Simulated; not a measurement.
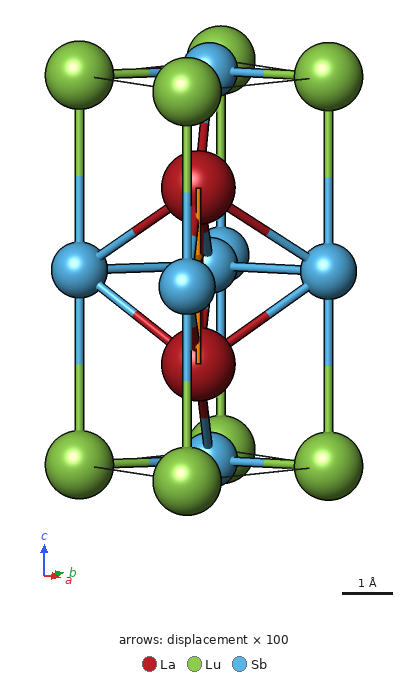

This is a relaxation of solid La2LuSb3 (built on the Ce2CuGe3-187 type type). The starting structure is drawn; orange arrows show the displacements (the part carried along by the change of the cell is left out), magnified 100 times.

Style: ball-and-stick. Shown: the cell of the calculation, from a free direction.

Level of theory: DFT, r2SCAN+rVV10, plane waves, PAW.

Input file:
```yaml
crystal:
  lattice:
    - [5.0630096817, -3.1e-09, 0.0]
    - [-2.5315048382, 4.3846950055, 0.0]
    - [0.0, 0.0, 7.9147543629]
  atoms:
    - { symbol: La, position: [0.6666666667, 0.3333333333, 0.2732884042] }
    - { symbol: La, position: [0.6666666667, 0.3333333333, 0.7267115958] }
    - { symbol: Lu, position: [0.0, 0.0, 0.0] }
    - { symbol: Sb, position: [0.0, 0.0, 0.5] }
    - { symbol: Sb, position: [0.3333333333, 0.6666666667, 0.0] }
    - { symbol: Sb, position: [0.3333333333, 0.6666666667, 0.5] }
kpoints:
  mp_grid: { grid: [6, 6, 4] }
hamiltonian:
  xc: r2scan
  dispersion: rvv10
scf:
  occupations: { method: fermi_dirac, width: 0.03 }
relax:
  f_tol: 0.01
  cell: {}
  max_steps: 120
```

Launched with:
```bash
dft run input.yaml --threads 2 --pin off --max-ram 2211MiB --backend cpu --events-out ev --progress --plain --runs-dir out
```

**What happened in the run?**

The largest moves relative to the cell, 0.016 Å, are those of La1 and La2. La2 goes along −c. Sb and Lu stay in place. Cell: a = b 5.063 → 5.090 Å (+0.5 %), c 7.915 → 8.059 Å (+1.8 %). Volume +2.9 %. Among the contacts that change: Lu3–Sb4 3.957 → 4.030 Å, La1–Sb5 3.636 → 3.682 Å, La1–La2 3.589 → 3.622 Å, La1–Sb4 3.430 → 3.452 Å. The space group stays P-6m2 (No. 187). After 2 accepted moves (3 points after the start) the energy has fallen by 3.6 meV per atom. Largest force component: 0.015 eV/Å at the start, 0.0021 eV/Å at the end. Pressure: 1.39 GPa at the start and −0.02 GPa at the end. At 1 point the geometry stayed and the basis and grid were re-selected for the new cell (energy shift of 0.1 meV per atom at most each time). The run took 92 s on 2 threads of Intel(R) Xeon(R) 6975P-C (Granite Rapids), with other jobs on the host, peak memory 1.2 GiB.
